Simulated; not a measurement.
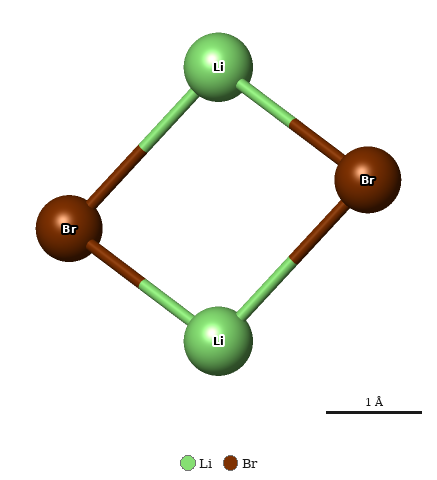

**Figure 1.** The structure as given in the input (ball-and-stick view, seen at a tilt). Sticks mark near contacts.

## Geometry relaxation of Li$_{2}$Br$_{2}$

The run: geometry relaxation of Li$_{2}$Br$_{2}$ ((LiBr)2 ring). Method and program: RKS r2SCAN-D4/def2-SVP.

**Output**
```
The last accepted step is kept in [file] (removed where the run ends without a failure and the disk answers)
Engine: dft, aarch64-unknown-linux-gnu
Functional definition: r2SCAN
  parameter k0 = 0.174
  parameter k1 = 0.065
  parameter a1 = 4.9479
  exchange = r2scan_x(k0 = k0, k1 = k1, a1 = a1)
  correlation = r2scan_c
962 factors; their error is unknown
mean field evaluation 1: about -140489.1826 eV, gradient 1.9e1 eV
mean field evaluation 2: about -140489.5768 eV, gradient 1.9e1 eV
mean field evaluation 4: about -140490.3713 eV, gradient 2.9e-1 eV
mean field evaluation 8: about -140490.2384 eV, gradient 7.0e-2 eV
mean field -140490.23844651 eV, -5162.9210352054 hartree, gradient 2.8e-5 eV, S^2 0.000000; 0 other end points of the search recorded, 0 dependent functions left out
the calculation of the forces begins
reference -140490.23848116 eV, -5162.9210364786 hartree; 38, 38 occupied and 44, 44 virtual orbitals, 962 factors
relax step   1: F+E_penalty+E_count = -140490.25491692 eV  Δ(F+E_penalty+E_count) = +0.000e0 eV  max|allowed force component| = 2.208e-1 eV/Å  Δτ_max = 0.0000 Å  (22 SCF iters, accepted)
these checks for a lower state are left out or cut short: starts, cluster_reference, orbital_swaps, neighbouring_geometries, increment
962 factors; their error is unknown
mean field evaluation 16: about -140490.3898 eV, gradient 6.1e-2 eV
mean field -140490.25744812 eV, -5162.9217335016 hartree, gradient 5.7e-5 eV, S^2 0.000000; 0 other end points of the search recorded, 0 dependent functions left out
the calculation of the forces begins
reference -140490.25748315 eV, -5162.9217347890 hartree; 38, 38 occupied and 44, 44 virtual orbitals, 962 factors
relax step   2: F+E_penalty+E_count = -140490.27358661 eV  Δ(F+E_penalty+E_count) = -1.867e-2 eV  max|allowed force component| = 2.275e-1 eV/Å  Δτ_max = 0.1949 Å  (21 SCF iters, accepted)
these checks for a lower state are left out or cut short: starts, cluster_reference, orbital_swaps, neighbouring_geometries, increment
962 factors; their error is unknown
mean field -140490.28678301 eV, -5162.9228115390 hartree, gradient 3.9e-5 eV, S^2 0.000000; 0 other end points of the search recorded, 0 dependent functions left out
the calculation of the forces begins
reference -140490.28681597 eV, -5162.9228127504 hartree; 38, 38 occupied and 44, 44 virtual orbitals, 962 factors
relax step   3: F+E_penalty+E_count = -140490.30316601 eV  Δ(F+E_penalty+E_count) = -2.958e-2 eV  max|allowed force component| = 8.268e-2 eV/Å  Δτ_max = 0.0819 Å  (23 SCF iters, accepted)
these checks for a lower state are left out or cut short: starts, cluster_reference, orbital_swaps, neighbouring_geometries, increment
962 factors; their error is unknown
mean field -140490.28930768 eV, -5162.9229043188 hartree, gradient 2.9e-5 eV, S^2 0.000000; 0 other end points of the search recorded, 0 dependent functions left out
the calculation of the forces begins
reference -140490.28934135 eV, -5162.9229055564 hartree; 38, 38 occupied and 44, 44 virtual orbitals, 962 factors
relax step   4: F+E_penalty+E_count = -140490.30565894 eV  Δ(F+E_penalty+E_count) = -2.493e-3 eV  max|allowed force component| = 9.357e-3 eV/Å  Δτ_max = 0.0116 Å  (23 SCF iters, accepted)
these checks for a lower state are left out or cut short: starts, cluster_reference, orbital_swaps, neighbouring_geometries, increment
962 factors; their error is unknown
mean field evaluation 32: about -140490.2893 eV, gradient 7.9e-2 eV
mean field -140490.28934091 eV, -5162.9229055402 hartree, gradient 2.9e-5 eV, S^2 0.000000; 0 other end points of the search recorded, 0 dependent functions left out
the calculation of the forces begins
reference -140490.28937471 eV, -5162.9229067824 hartree; 38, 38 occupied and 44, 44 virtual orbitals, 962 factors
relax step   5: F+E_penalty+E_count = -140490.30568881 eV  Δ(F+E_penalty+E_count) = -2.987e-5 eV  max|allowed force component| = 4.675e-3 eV/Å  Δτ_max = 0.0053 Å  (24 SCF iters, accepted)
these checks for a lower state are left out or cut short: starts, cluster_reference, orbital_swaps, neighbouring_geometries, increment
962 factors; their error is unknown
mean field -140490.28936295 eV, -5162.9229063501 hartree, gradient 5.0e-5 eV, S^2 0.000000; 0 other end points of the search recorded, 0 dependent functions left out
the calculation of the forces begins
reference -140490.28939672 eV, -5162.9229075911 hartree; 38, 38 occupied and 44, 44 virtual orbitals, 962 factors
relax step   6: F+E_penalty+E_count = -140490.30571229 eV  Δ(F+E_penalty+E_count) = -2.348e-5 eV  max|allowed force component| = 2.552e-4 eV/Å  Δτ_max = 0.0028 Å  (18 SCF iters, accepted)
```

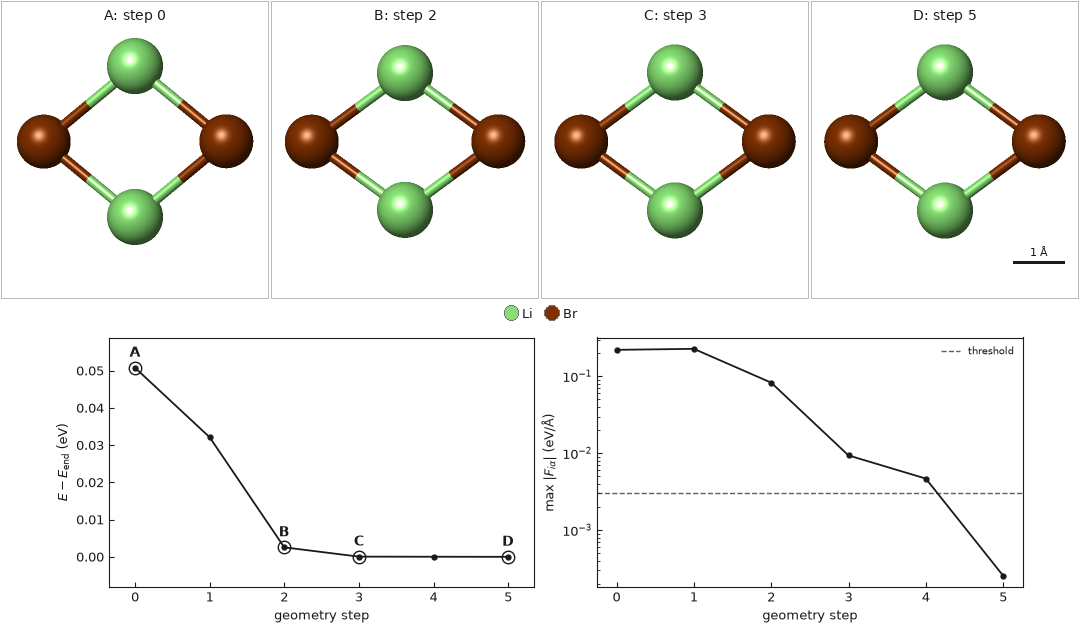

**Figure 2.** Frames of the relaxation (ball-and-stick view, seen at a tilt) above the curves, on which the letters mark them (the first geometry is step 0 here and step 1 in the log).

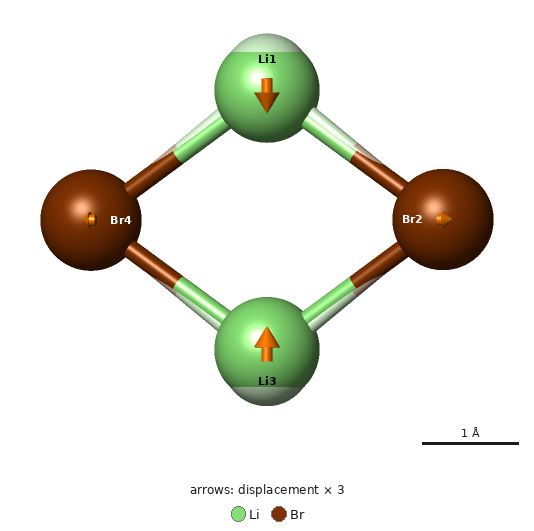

**Figure 3.** Start (faint) and end (solid) with the displacements as orange arrows, magnified 3 times (ball-and-stick view, seen at a tilt). The two geometries are laid on each other by the best rigid fit. The largest moves after the best rigid fit, 0.13 Å, are those of Li1 and Li3. By element the largest moves are Li 0.13 Å, Br 0.05 Å. Distances before and after: Br2–Li3 2.403 → 2.369 Å. Among the angles that change: Br2–Li3–Br4 103.4° → 109.8°, Li1–Br2–Li3 76.5° → 70.2°, Br2–Li1–Br4 103.5° → 109.8°. Over 5 geometry steps the energy falls by 0.051 eV. Largest force component: 0.22 eV/Å at the start, 0.00026 eV/Å at the end. (Atoms are counted from 1 in the order of the input.)

```
962 factors; their error is unknown
mean field -140490.28936295 eV, -5162.9229063501 hartree, gradient 5.0e-5 eV, S^2 0.000000; 1 other end points of the search recorded, 0 dependent functions left out
the calculation of the forces begins
reference -140490.28939672 eV, -5162.9229075911 hartree; 38, 38 occupied and 44, 44 virtual orbitals, 962 factors
Total energy: -140490.30574606 eV, -5162.9235084181 hartree
Atom 0 at     0.803035     0.791901     0.764855 Å, force     0.000182    -0.000156    -0.000124 eV/Å
Atom 1 at     0.106828     1.287293    -1.444967 Å, force    -0.000216     0.000151     0.000054 eV/Å
Atom 2 at    -0.803425    -0.791676    -0.764689 Å, force     0.000255    -0.000084    -0.000055 eV/Å
Atom 3 at    -0.106439    -1.287517     1.444791 Å, force    -0.000221     0.000088     0.000125 eV/Å
Dipole moment:    -0.000438     0.000251     0.000191 e Å
```

**Trajectory as extended XYZ (Å, eV, eV/Å), 6 frames, from step=1 to step=6**
```
4
Properties=species:S:1:pos:R:3:forces:R:3 step=1 energy=-140490.25492
Li    0.8780    0.8632    0.8337   -0.2208  -0.2158  -0.2066
Br    0.1026    1.2539   -1.4049    0.0028   0.0298  -0.0389
Li   -0.8756   -0.8654   -0.8359    0.2204   0.2193   0.2135
Br   -0.1050   -1.2517    1.4072   -0.0024  -0.0333   0.0321
4
Properties=species:S:1:pos:R:3:forces:R:3 step=2 energy=-140490.27359
Li    0.7628    0.7508    0.7253    0.0933   0.0933   0.0901
Br    0.1099    1.3350   -1.4974   -0.0161  -0.2029   0.2261
Li   -0.7615   -0.7518   -0.7260   -0.0945  -0.0918  -0.0887
Br   -0.1112   -1.3340    1.4981    0.0174   0.2013  -0.2275
4
Properties=species:S:1:pos:R:3:forces:R:3 step=3 energy=-140490.30317
Li    0.7952    0.7828    0.7562    0.0533   0.0538   0.0516
Br    0.1053    1.2805   -1.4364    0.0068   0.0731  -0.0827
Li   -0.7938   -0.7836   -0.7568   -0.0548  -0.0528  -0.0513
Br   -0.1067   -1.2797    1.4370   -0.0054  -0.0740   0.0824
4
Properties=species:S:1:pos:R:3:forces:R:3 step=4 energy=-140490.30566
Li    0.8019    0.7896    0.7627    0.0081   0.0090   0.0086
Br    0.1060    1.2874   -1.4442    0.0012   0.0068  -0.0084
Li   -0.8008   -0.7903   -0.7633   -0.0094  -0.0082  -0.0080
Br   -0.1072   -1.2867    1.4448    0.0000  -0.0076   0.0078
4
Properties=species:S:1:pos:R:3:forces:R:3 step=5 energy=-140490.30569
Li    0.8012    0.7935    0.7662    0.0005  -0.0037  -0.0032
Br    0.1090    1.2863   -1.4463   -0.0029  -0.0013   0.0045
Li   -0.8059   -0.7907   -0.7640    0.0047   0.0004   0.0007
Br   -0.1043   -1.2891    1.4441   -0.0024   0.0045  -0.0020
4
Properties=species:S:1:pos:R:3:forces:R:3 step=6 energy=-140490.30571
Li    0.8030    0.7919    0.7649    0.0002  -0.0002  -0.0001
Br    0.1068    1.2873   -1.4450   -0.0002   0.0002   0.0001
Li   -0.8034   -0.7917   -0.7647    0.0003  -0.0001  -0.0001
Br   -0.1064   -1.2875    1.4448   -0.0002   0.0001   0.0001
```

This output came from the following input.

**The input**
```yaml
crystal:
  periodic: [false, false, false]
  atoms:
    - { symbol: Li, position_ang: [0.87798, 0.86319, 0.83367] }
    - { symbol: Br, position_ang: [0.10258, 1.25395, -1.40495] }
    - { symbol: Li, position_ang: [-0.87559, -0.86542, -0.83592] }
    - { symbol: Br, position_ang: [-0.10497, -1.25172, 1.40719] }
basis:
  gaussian: { orbitals: def2-SVP }
hamiltonian:
  xc: r2scan
  dispersion: d4
output:
  forces: true
relax:
  f_tol: 0.003
  max_steps: 120
```

Command:
```bash
dft run input.yaml --threads 1 --pin off --max-ram 2560MiB --backend cpu --events-out ev --progress --plain --runs-dir out
```

**Results in brief**

| quantity | value |
| --- | --- |
| outcome | converged |
| total energy | −140490.3057 eV |
| mean-field energy | −140490.2894 eV |
| largest force (length of the vector) at the end | under 0.001 eV/Å |
| hardware | 1 thread of Arm Neoverse V2, 24 GiB of memory available, shared host |
| wall time | 28 s |
| peak memory | 0.15 GiB |
